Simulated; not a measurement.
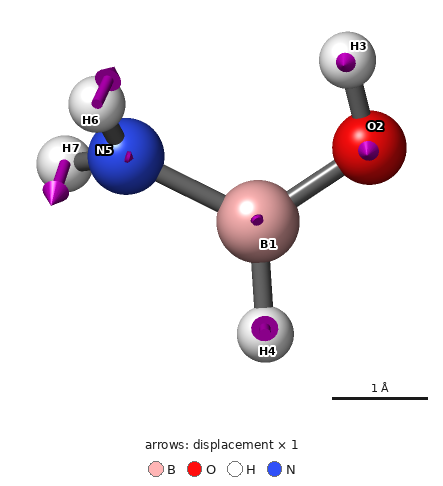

A relaxation of BNH$_{4}$O. The starting structure is drawn; purple arrows show the displacements, at their true length. The two geometries are superimposed by the best rigid fit.

A ball-and-stick model, seen at a tilt.

The run prepares the start of a later molecular dynamics calculation, from a guessed geometry.

Theory: RKS PBE-D4/STO-3G. Settings: no spin polarisation; force threshold 0.02 eV/Å; at most 40 steps.

Q: Which element moves most?

A: Hydrogen: up to 0.71 Å, against 0.24 Å for oxygen.

Q: Describe the change and its energy.

A: After 6 geometry steps the energy has fallen by 120.0 kJ/mol. The largest force component goes from 3 to 0.02 eV/Å. The largest move after the best rigid fit is that of H7, 0.71 Å. By element the largest moves are H 0.71 Å, O 0.24 Å, B 0.10 Å, N 0.08 Å. Some distances before and after: B1–N5 1.550 → 1.415 Å, B1–O2 1.410 → 1.387 Å, O2–H3 1.010 → 1.031 Å, N5–H7 1.060 → 1.043 Å. Bond angles that change, for instance: H6–N5–H7 120.0° → 111.9°, B1–N5–H6 120.0° → 125.6°, O2–B1–N5 120.0° → 124.3°. Among other motions, groups turn about B1–N5 by about 65°.

Limits of the set-up: STO-3G is a minimal basis, so the numbers are rough.

Cost: the PBE-D4/STO-3G relaxation behind this (7 atoms in its input) took 7.4 s of wall time on one thread of Arm Neoverse V1, with a peak memory of 0.11 GiB. Command: `dft run input.yaml --threads 1 --pin off --max-ram 2048MiB --backend cpu --events-out ev --progress --plain --runs-dir out`. The host was shared, so the time is rough. The program was a development build.
